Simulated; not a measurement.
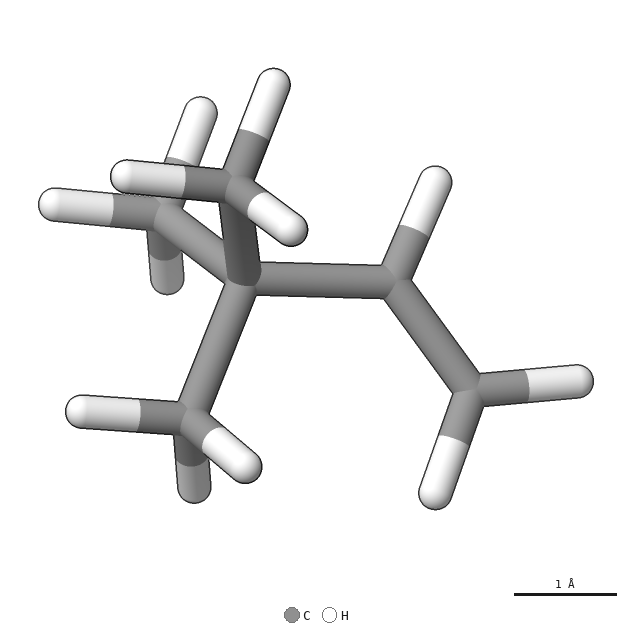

The structure as it stands in the input.

Input file:

```yaml
crystal:
  periodic: [false, false, false]
  atoms:
    - {symbol: C, position_ang: [1.144300, -1.346938, 1.457553]}
    - {symbol: C, position_ang: [1.092808, -0.301105, 0.645239]}
    - {symbol: C, position_ang: [-0.085026, 0.175066, -0.160407]}
    - {symbol: C, position_ang: [0.313041, 0.164260, -1.639291]}
    - {symbol: C, position_ang: [-0.400510, 1.613626, 0.259762]}
    - {symbol: C, position_ang: [-1.317490, -0.695441, 0.040866]}
    - {symbol: H, position_ang: [2.055062, -1.596084, 1.989654]}
    - {symbol: H, position_ang: [0.289934, -1.993041, 1.625344]}
    - {symbol: H, position_ang: [1.990024, 0.305954, 0.523112]}
    - {symbol: H, position_ang: [1.199234, 0.780763, -1.812705]}
    - {symbol: H, position_ang: [-0.498100, 0.560062, -2.256992]}
    - {symbol: H, position_ang: [0.536977, -0.850665, -1.976074]}
    - {symbol: H, position_ang: [0.469969, 2.261927, 0.127561]}
    - {symbol: H, position_ang: [-1.216595, 2.018904, -0.345150]}
    - {symbol: H, position_ang: [-0.697526, 1.657689, 1.310233]}
    - {symbol: H, position_ang: [-2.147582, -0.315389, -0.559946]}
    - {symbol: H, position_ang: [-1.635976, -0.700027, 1.086247]}
    - {symbol: H, position_ang: [-1.130148, -1.728263, -0.263203]}
basis:
  gaussian: {orbitals: def2-SVP}
hamiltonian: {xc: {name: BLYP}}
md: {timestep: 2 fs, n_steps: 20, ensemble: nvt_langevin, temperature: 500, initial_velocities: maxwell_boltzmann, friction: 0.01, seed: 91}
```

Command:

```sh
dft run in.yaml --threads 2 --pin off --events-out ev --progress --plain --max-ram 22528MiB --backend cpu
```

Result (its end):

```
mean field -6407.86048704 eV, -235.4845294950 hartree, gradient 1.9e-5 eV, S^2 0.000000; 1 other end points of the search recorded, 0 dependent functions left out
the calculation of the forces begins
reference -6407.86082866 eV, -235.4845420492 hartree; 24, 24 occupied and 120, 120 virtual orbitals, 1644 factors
md step    20: t =    40.00 fs  T =   268.9 K  F+E_penalty+E_count = -6407.86048704 eV  E_kin = 0.625753 eV  (33 SCF iters)
Total energy: -6407.86082866 eV, -235.4845420492 hartree
Atom 0 at     1.215485    -1.494042     1.460336 Å, force     0.290579     2.964445    -1.538275 eV/Å
Atom 1 at     1.089397    -0.309642     0.743552 Å, force     1.203187    -2.450158     2.083497 eV/Å
Atom 2 at    -0.043018     0.106615    -0.103809 Å, force     0.816060     2.670992    -1.119380 eV/Å
Atom 3 at     0.475692     0.257131    -1.619797 Å, force     0.287339     0.326420     0.374545 eV/Å
Atom 4 at    -0.454227     1.579201     0.318488 Å, force    -0.097166     0.939009    -0.509752 eV/Å
Atom 5 at    -1.209281    -0.797724    -0.023172 Å, force    -2.381518    -0.261177    -3.283500 eV/Å
Atom 6 at     2.056113    -1.748723     2.066501 Å, force     1.210848     0.185749     0.613820 eV/Å
Atom 7 at     0.517928    -2.270737     1.444401 Å, force    -1.789868    -1.426666    -0.230220 eV/Å
Atom 8 at     1.918679     0.400347     0.855873 Å, force     0.139433     0.244096    -0.115421 eV/Å
Atom 9 at     1.564893     0.570829    -1.639093 Å, force    -0.688630    -0.170588     0.079603 eV/Å
Atom 10 at    -0.092636     1.076254    -2.189847 Å, force     0.300226    -1.172410     0.427286 eV/Å
Atom 11 at     0.426037    -0.759466    -2.066654 Å, force    -0.082957     0.329708    -0.431466 eV/Å
Atom 12 at     0.342397     2.416034     0.009433 Å, force    -1.492976    -1.564736     0.544977 eV/Å
Atom 13 at    -1.488298     1.803270    -0.115689 Å, force     1.063325     0.097256    -0.056733 eV/Å
Atom 14 at    -0.647057     1.634833     1.404205 Å, force     0.313628     0.079083     0.278776 eV/Å
Atom 15 at    -1.994506    -0.462864    -0.872232 Å, force     1.283405    -0.680730     1.466084 eV/Å
Atom 16 at    -1.785211    -0.792819     0.877107 Å, force    -0.385093     0.089755     1.385426 eV/Å
Atom 17 at    -0.944470    -1.837654    -0.278025 Å, force     0.010177    -0.200049     0.030735 eV/Å
Dipole moment:    -0.037905     0.030496    -0.032614 e Å
```

The run converged.

Timing: the run behind this (18 atoms in its input) took 51 s of wall time on 2 threads of AMD EPYC 7R13. The host was shared with other jobs. The program was a development build.
